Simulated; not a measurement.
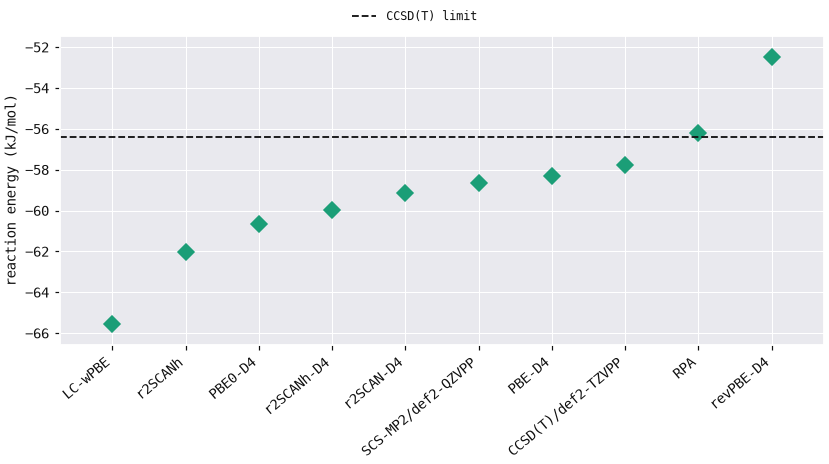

Electronic reaction energy of C₄H₁₀O (COC(C)C) + H₂ ([H][H]) → C₃H₈O (CCOC) + CH₄ (C) (SMILES in brackets) at several levels (functionals in def2-TZVPP unless a basis is named), isolated molecules at PBE0-D4 triple-zeta geometries, minima by their frequencies, no zero-point or thermal terms. The line is frozen-core CCSD(T) at the basis limit (MP2 extrapolated from triple and quadruple zeta, plus CCSD(T) less MP2 in a smaller set). RPA holds a correlation term that converges slowly with the basis, so part of the distance to the limit is basis error. No dispersion term is added to LC-wPBE and r2SCANh. The distance of SCS-MP2/def2-QZVPP and CCSD(T)/def2-TZVPP to the limit includes basis error.

### What range do the values span, the line included?

From −65.5 kJ/mol (LC-wPBE) to −52.5 kJ/mol (revPBE-D4).

### Which level comes closest to the line (CCSD(T) limit), and which misses most?

Closest RPA (−56.2 kJ/mol), against −56.4 kJ/mol; farthest LC-wPBE (−65.5 kJ/mol).

Caveats: one conformer of each flexible molecule.
